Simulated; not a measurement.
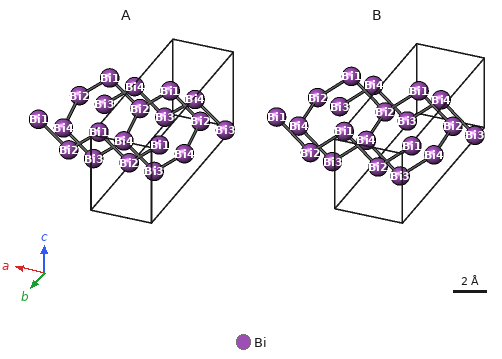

Two geometries of solid Bi (built on the black phosphorus_64 type) (coarse preliminary run), drawn at one scale. One is the start of a relaxation, the other its converged end. A ball-and-stick model of the conventional cell (2 times the calculation's cell), repeated 2 × 1 × 1 with one cell outlined, seen from a free direction. Lengths and directions refer to the drawn axes.

Level of theory: DFT r2SCAN, scalar-relativistic, plane waves, PAW. (plane-wave cutoff 500 eV; k-point mesh 4 × 4 × 4; occupations gaussian; smearing width 0.1 eV; no spin polarisation; cell and atoms relaxed; force threshold 0.04 eV/Å; at most 70 steps)

> Which geometry has the lower energy?

Structure B is the relaxed one. Case: black phosphorus type (Cmce, No. 64). The energy falls by 724 meV per atom in 4 accepted moves (5 points after the start). The largest force component goes from 3.5 to 0.03 eV/Å. Pressure: 18.47 GPa at the start and −0.03 GPa at the end. At 1 point the geometry stayed and the basis and grid were re-selected for the new cell (energy shift of 0.6 meV per atom at most each time). The largest moves relative to the cell, 0.31 Å, are those of Bi1, Bi2, Bi3 and Bi4. Bi3 goes along [0 1 −3]. The volume changes by +2.9 %, with a 4.090 → 4.573 Å (+11.8 %), b 12.974 → 12.980 Å (0.0 %), c 5.412 → 4.980 Å (−8.0 %). Among the contacts that change: Bi1–Bi2 2.680 → 3.059 Å, Bi1–Bi3 2.723 → 3.031 Å. Among the angles between lasting bonds that change: Bi2–Bi1–Bi3 103.4° → 95.8°, Bi2–Bi1–Bi2 99.5° → 96.7°. The space group stays Cmce (No. 64).

Time and hardware: the r2SCAN cell relaxation behind this (4 atoms in its input) needed 24 s of wall time on 4 threads (processor not recorded). The program was a development build.
